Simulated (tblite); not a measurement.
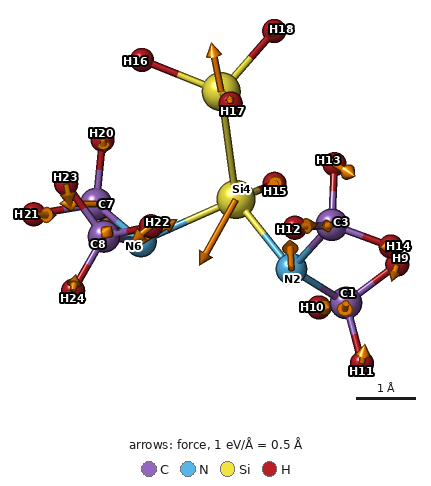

Starting geometry of C₄H₁₆N₂Si₂ with the computed forces as orange arrows. A ball-and-stick model, seen from a free direction.

These are results of GFN2-xTB geometry optimisation, gas phase (tblite), not measurements. 

Q: Is this structure relaxed? If not, where do the atoms go?

A: It isn't relaxed: the largest force vector, on a Si atom, is 2.62 eV/Å. The final displacements have little in common with the starting forces (cosine between the two patterns 0.28). After 236 geometry steps the energy has fallen by 37.7 kcal/mol. An H atom moves most after the best rigid fit: 1.82 Å. By element the largest moves are H 1.82 Å, C 0.77 Å, N 0.56 Å, Si 0.51 Å. Near-neighbour distances that change, for instance: Si–Si 2.221 → 2.309 Å, N–Si 1.800 → 1.726 Å, H–Si 1.440 → 1.483 Å, C–H 1.124 → 1.085 Å. Bond angles that change, for instance: C–N–Si 106.0° → 121.6°, C–N–Si 105.7° → 121.0°, Si–N–C 106.2° → 120.3°. Among other motions, groups turn about Si–Si by about 20°.

Time and hardware: the GFN2-xTB geometry optimisation behind this (24 atoms in its input) needed 4.2 s of wall time on one thread of Arm Neoverse N1, with a peak memory of 0.18 GiB. The host was shared, so the time is rough.
